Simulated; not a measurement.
**GaN, rock salt: band edges under a change of volume**

How fast do the gaps move when the cell is scaled evenly? The geometries come from the semilocal relaxation. The symmetry of the cell is held, so distortions that would lower it, which this phase may prefer, aren't tested.

Calculated with an electronic-structure code, HSE06, PAW files of the set soft_1, cutoff 600 eV, Fermi–Dirac smearing 0.02 eV, k-mesh 8×8×8, no spin polarisation, no spin-orbit coupling.

Reference cell, relaxed at zero pressure with PBEsol (Fm-3m): a = 2.9841 Å, b = 2.9841 Å, c = 2.9841 Å, α = 60.00°, β = 60.00°, γ = 60.00°.

```csv
atom,x,y,z
Ga,0.0000,0.0000,0.0000
N,0.5000,0.5000,0.5000
```

Levels are read on the k-mesh and along lines from Γ to X = (0.5, 0, 0.5), L = (0.5, 0.5, 0.5), K = (0.375, 0.375, 0.75) and W = (0.5, 0.25, 0.75) in the reciprocal basis of this cell (the letters only name these points), and count from the highest filled level.

```csv
ln(V/V0),gap (eV),direct gap at Γ (eV),lowest empty at X (eV)
−0.0619,2.378,5.022,2.378
−0.0408,2.211,4.708,2.211
−0.0202,2.051,4.407,2.051
0.0000,1.896,4.118,1.896
0.0198,1.746,3.839,1.746
0.0583,1.462,3.314,1.462
```

**Question.** Fit the lowest empty level at X and give it at ln(V/V0) = 0.0392, a row left out above.

A straight line through the 6 rows: the means are −0.007467 for ln(V/V0) and 1.9573 for the level, Σ(Δx)² = 0.009361 and ΣΔxΔy = −0.07134, so the slope is −0.07134/0.009361 = −7.6216 and the intercept 1.9573 − (−7.6216)(−0.007467) = 1.9004.

The slope is the volume deformation potential of this gap, −7.62 eV, as a mean over the range. The line gives 1.602 eV. The run itself gives 1.601 eV, so the estimate misses by 0.001 eV; the fitted rows themselves lie up to 0.006 eV off the law.

The gap lies below the direct one at Γ in every row.

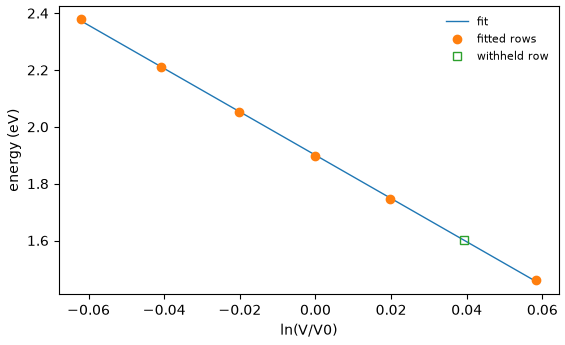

The fitted law, the rows behind it and the withheld row.

Measured cost of this study's runs, whether or not they are used above (GaN, 2 atoms, cutoff 600 eV), all on 8 threads of Arm Neoverse V1, shared host:

| run | level | k-mesh | runs | wall time |
| --- | --- | --- | --- | --- |
| cell relaxation | PBEsol | 11×11×11 | 1 | 2.4 s |
| relaxation of atoms and bands | PBEsol | 11×11×11 | 7 | 1.1 to 1.8 s each |
| SCF and bands | HSE06 | 8×8×8 | 7 | 3.4 to 3.7 min each |

[Logs are printed without paths, hosts, clocks, repeated set-up lines and the standing remarks that a program may print on its own settings, such as how far it seeks lower states.]
